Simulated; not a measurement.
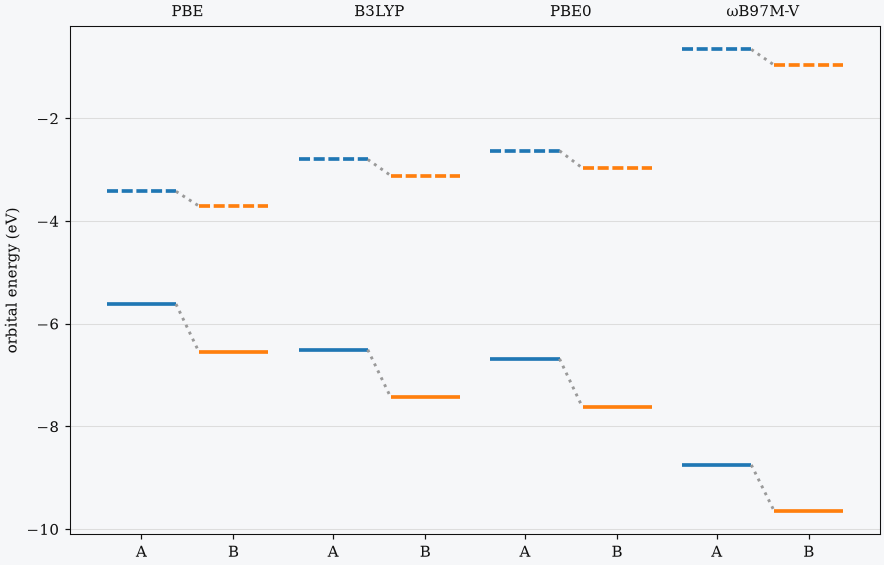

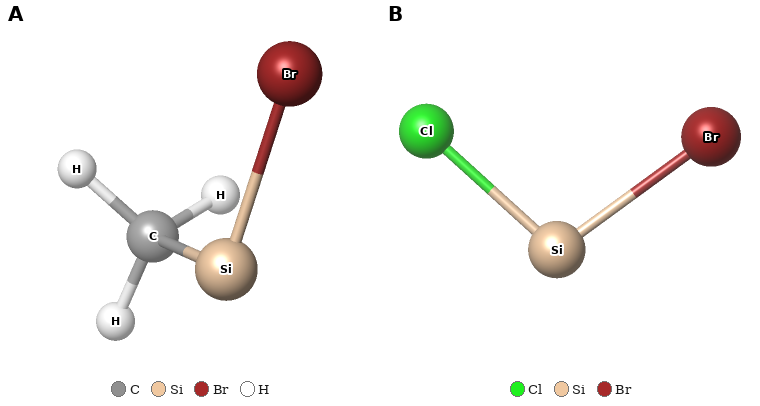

One change: A, CH₃BrSi (SMILES C[Si]Br), becomes B, SiBrCl (SMILES Cl[Si]Br). CH₃ on Si is replaced by Cl. HOMO (solid) and LUMO (dashed) computed in def2-TZVPP at PBE0-D4/def2-TZVP geometries, both minima by their frequencies, gas phase.

What does the change do to HOMO and LUMO?

PBE: the HOMO falls by 0.94 eV, the LUMO falls by 0.29 eV, and the separation goes from 2.19 to 2.84 eV. B3LYP: the HOMO falls by 0.93 eV, the LUMO falls by 0.31 eV, and the separation goes from 3.70 to 4.32 eV. PBE0: the HOMO falls by 0.95 eV, the LUMO falls by 0.34 eV, and the separation goes from 4.05 to 4.66 eV. ωB97M-V: the HOMO falls by 0.90 eV, the LUMO falls by 0.31 eV, and the separation goes from 8.09 to 8.69 eV.

Do the functionals agree on the effect?

They agree on the direction for both levels; the HOMO shift lies between −0.95 and −0.90 eV and the LUMO shift between −0.34 and −0.29 eV, while the separations themselves differ by up to 5.9 eV between functionals.
